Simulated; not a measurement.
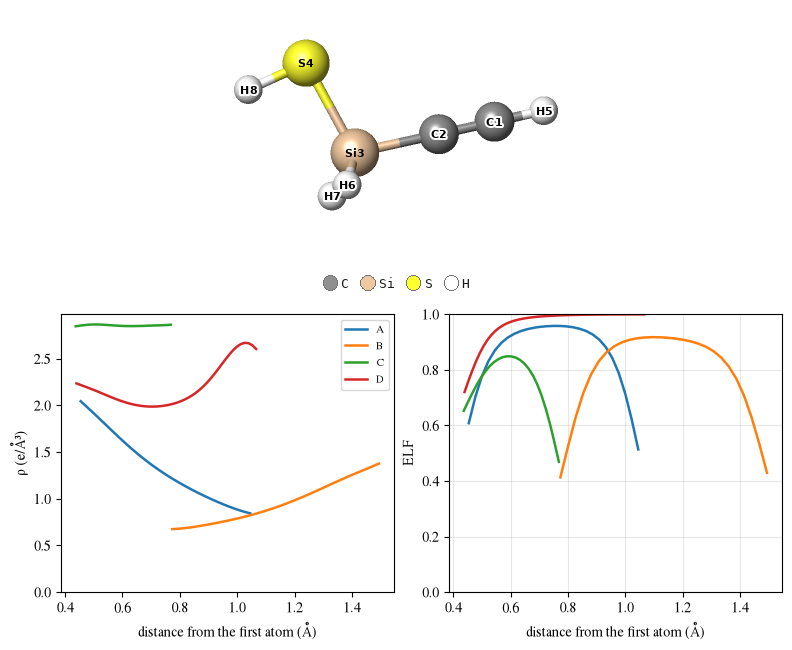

Figure. C2H4SSi (SMILES C#C[SiH2]S). Electron density and electron localisation function along straight lines between neighbouring atoms. The curves leave out the atomic cores. The structure is drawn too.

Geometry: PBE0-D4/def2-TZVP.

Method: RKS PBE0-D4/def2-TZVPP.

Input file:

```
crystal:
  periodic: [false, false, false]
  atoms:
    - {symbol: C, position_ang: [0.174478, 1.756910, -1.565609]}
    - {symbol: C, position_ang: [0.208617, 0.927282, -0.691572]}
    - {symbol: Si, position_ang: [0.255471, -0.327162, 0.623670]}
    - {symbol: S, position_ang: [-1.256745, -1.748181, 0.122752]}
    - {symbol: H, position_ang: [0.144098, 2.490470, -2.338721]}
    - {symbol: H, position_ang: [-0.017124, 0.315752, 1.932092]}
    - {symbol: H, position_ang: [1.598326, -0.955568, 0.661909]}
    - {symbol: H, position_ang: [-1.014921, -2.516503, 1.199577]}
basis:
  gaussian: {orbitals: def2-TZVPP}
hamiltonian: {xc: pbe0, dispersion: d4}
output: {orbitals: {seedname: orbitals}}
```

Command:

```sh
dft run in.yaml --threads 2 --pin off --events-out ev --progress --plain --max-ram 4352MiB
```

Which curve belongs to which contact (C–C, C–H, C–Si and Si–S)? The first atom named is at distance zero.

Answer. Curve A: C–Si (1.82 Å): ρ is about 1 e/Å³ halfway; the ELF peaks at about 0.95 between the atoms: a shared electron pair. Curve B: Si–S (2.13 Å): ρ at the midpoint is about 0.84 e/Å³; the ELF peaks at about 0.90 between the atoms, as expected for a covalent bond. Curve C: C–C (1.21 Å): ρ is about 2.9 e/Å³ halfway; the ELF peaks at about 0.85 between the atoms: a short, multiple covalent bond. Curve D: C–H (1.07 Å): ρ at the midpoint is about 2.1 e/Å³; the ELF climbs to about 1 towards the hydrogen, as it does in any bond to H: a covalent bond by its length.

Time and hardware: the PBE0-D4/def2-TZVPP single point behind this (8 atoms in its input) took 3.2 s of wall time on 2 threads of Arm Neoverse V1. The host was shared, so the time is rough. The program was a development build.
